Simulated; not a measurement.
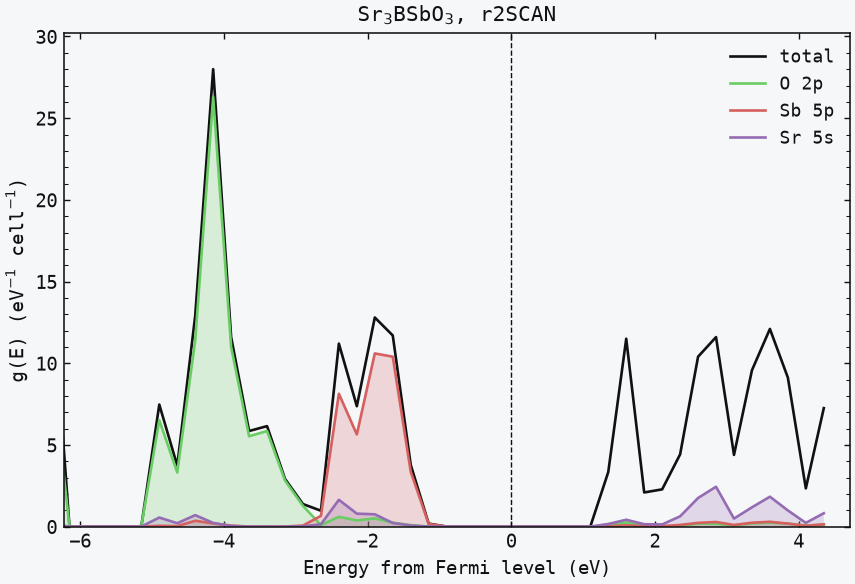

Density of states. Energies are counted from the Fermi level. The partial curves are projected on Löwdin-orthogonalised atomic shells; they sum to less than the total at higher energies, where shells without a projector contribute.

Input of the run:

```
crystal:
  lattice:
    - [5.320601, 0.0, 0.0]
    - [-2.6603, 4.607778, 0.0]
    - [0.0, 0.0, 12.85483]
  atoms:
    - { symbol: O, position: [0.51558, 0.03116, 0.25] }
    - { symbol: O, position: [0.48442, 0.51558, 0.75] }
    - { symbol: O, position: [0.96884, 0.48442, 0.25] }
    - { symbol: O, position: [0.48442, 0.96884, 0.75] }
    - { symbol: O, position: [0.51558, 0.48442, 0.25] }
    - { symbol: O, position: [0.03116, 0.51558, 0.75] }
    - { symbol: Sr, position: [0.0, 0.0, 0.25] }
    - { symbol: Sr, position: [0.0, 0.0, 0.75] }
    - { symbol: Sr, position: [0.3333, 0.6667, 0.10001] }
    - { symbol: Sr, position: [0.6666, 0.3333, 0.60001] }
    - { symbol: Sr, position: [0.3333, 0.6667, 0.39999] }
    - { symbol: Sr, position: [0.6667, 0.3334, 0.89999] }
    - { symbol: B, position: [0.3333, 0.6667, 0.75] }
    - { symbol: B, position: [0.6666, 0.3333, 0.25] }
    - { symbol: Sb, position: [0.0, 0.0, 0.0] }
    - { symbol: Sb, position: [0.0, 0.0, 0.5] }
  symmetry: { tolerance: 0.0003 }
kpoints:
  mp_grid: { grid: [6, 6, 2], shift: [0, 0, 0] }
magnetization:
  spin_polarized: false
scf:
  occupations: { method: methfessel_paxton, width: 0.069 }
  lower_state_search: "off"
  max_iter: 200
hamiltonian:
  pseudopotentials: { kind: paw }
  xc: r2scan
basis:
  ecutwfc: 500
  fft_grid_basis: typed
output:
  forces: true
  stress: true
  eigenvalues: true
  populations: true
  elf: true
  write_potential: true
  volumetric_format: npy
  dos:
    e_range: [-12, 8]
    de: 0.05
    projected: { site_lists: { B: [B], O: [O], Sb: [Sb], Sr: [Sr] } }
checkpoint:
  read: saved_state
```

Launched with:
```bash
dft run input.yaml --threads 1 --pin off --max-ram 2560MiB --backend cpu --events-out ev --progress --plain --runs-dir out
```

**Is there a gap at the Fermi level, and how wide?**

There is a gap; over the k points computed it is 2.47 eV.

**How wide is the upper valence band?**

The upper group of valence states starts about 3.7 eV under the valence-band top (which lies at −1.2 eV on this axis), with a gap beneath it; it holds about 32 electrons a cell.

**Which states form the top of the valence band?**

By projected weight, the top eV of the valence band is Sb 5p (90 %).

**Where is the tallest peak in the window, and which states make it?**

The tallest peak in the window is at −4.2 eV; by projected weight it is O 2p almost alone.

The structure was built from a prototype or by substitution, so it need not be a known phase. The atoms aren't at rest in this cell (largest force 0.9 eV/Å), so the relaxed material can differ. Spin-orbit coupling is left out, which matters for Sb.

The run behind this (16 atoms in its input) needed 65 s of wall time on one thread of Intel Xeon Platinum 8488C (Sapphire Rapids). The host was shared, so the time is rough. The program was a development build.
